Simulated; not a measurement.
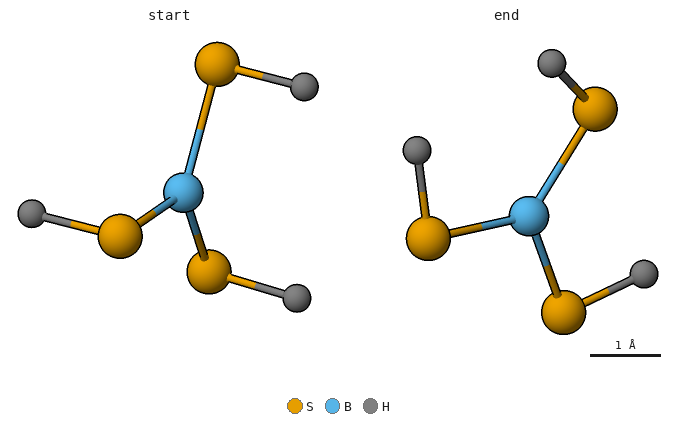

The structure of BH3S3 (coarse preliminary run) before (left) and after (right) a relaxation, at one scale.

A ball-and-stick model, seen at a tilt.

The start comes from a force field.

The calculation used RKS PBE-D4/def2-SVP.

The input:
```yaml
crystal:
  periodic: [false, false, false]
  atoms:
    - {symbol: S, position_ang: [-0.943300, 1.560100, 0.127800]}
    - {symbol: B, position_ang: [0.144600, 0.107200, 0.056300]}
    - {symbol: S, position_ang: [0.324600, -0.972300, 1.566300]}
    - {symbol: S, position_ang: [1.145900, -0.295700, -1.531300]}
    - {symbol: H, position_ang: [-2.093700, 0.833000, -0.321800]}
    - {symbol: H, position_ang: [1.439600, -0.186000, 2.039900]}
    - {symbol: H, position_ang: [0.043500, -1.114300, -1.982800]}
basis:
  gaussian: {orbitals: def2-SVP}
hamiltonian: {xc: pbe, dispersion: d4}
relax: {f_tol: 0.03, max_steps: 200}
```

Q: Describe what moved and what it gained.

A: After 13 accepted moves (14 points after the start) the energy has fallen by 195.1 kJ/mol. The largest force component goes from 1.7 to 0.029 eV/Å. The line search rejected the trial step at point 12 of the run, counted from 0. H7 moves most after the best rigid fit: 1.41 Å. By element the largest moves are H 1.41 Å, S 0.87 Å, B 0.36 Å. Near-neighbour distances that change, for instance: B2–S4 1.920 → 1.819 Å, S3–H6 1.444 → 1.361 Å, S4–H7 1.445 → 1.364 Å, S1–H5 1.433 → 1.363 Å. Among the angles between lasting bonds that change: B2–S4–H7 88.8° → 98.1°, S3–B2–S4 119.9° → 126.4°, B2–S3–H6 91.4° → 97.1°. Among other motions, groups turn about B2–S4 by about 85°, S1–B2 by about 85°, B2–S3 by about 80°. The run took of the order of 40 core-seconds on a shared host.
